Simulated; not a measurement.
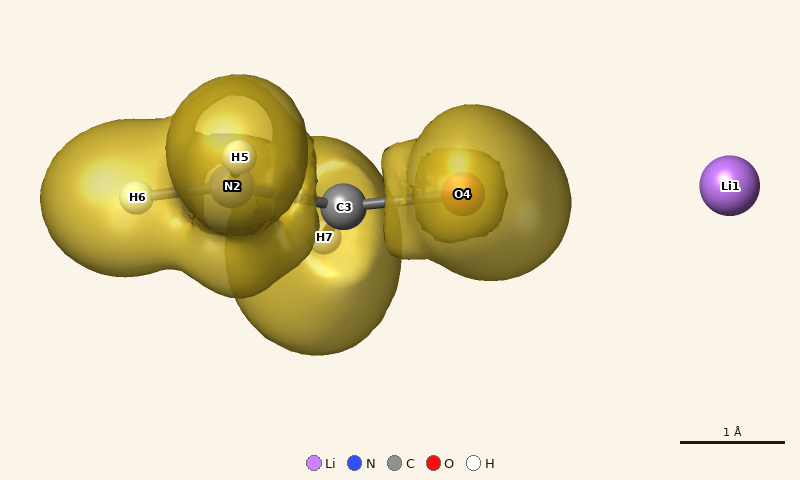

Figure. Li···CH3NO (charge +1). Isosurface of the ELF at 0.75 (yellow), seen from one side. Only the valence region is drawn (cores and ρ < 0.01 e/Å³ removed).

Geometry: rigid move from PBE0-D4/def2-TZVP.

Computed with RKS PBE0-D4/def2-TZVPPD.

```yaml
atoms:
  - { symbol: Li, position_ang: [-0.2817, -0.0052, -2.8973] }
  - { symbol: N, position_ang: [0.4720, 0.3203, 1.8332] }
  - { symbol: C, position_ang: [-0.1956, -0.3026, 0.8886] }
  - { symbol: O, position_ang: [-0.0799, -0.0532, -0.3173] }
  - { symbol: H, position_ang: [1.1284, 1.0525, 1.6038] }
  - { symbol: H, position_ang: [0.3405, 0.0781, 2.8022] }
  - { symbol: H, position_ang: [-0.8829, -1.0807, 1.2401] }
```

What do the ELF domains correspond to?

Answer. The surface consists of one region around a hydrogen nucleus, one region on O in which the atom's valence shell and bonds are merged and one joined region spread over several atoms (H, N), in which their bonds and any lone pairs are merged. Along the contacts the grid gives the following. Li1···O4 (2.59 Å): the ELF is about 0.40 at the midpoint. C–O (1.24 Å): the ELF peaks at about 0.85 between the atoms: a short, strongly polar bond.

The PBE0-D4/def2-TZVPPD run behind this (7 atoms in its input) needed 2.4 s (wall time) on 2 threads of Arm Neoverse V1. Command: `dft run in.yaml --threads 2 --pin off --events-out ev --progress --plain --max-ram 5222MiB`. The host was shared, and the program was a development build.
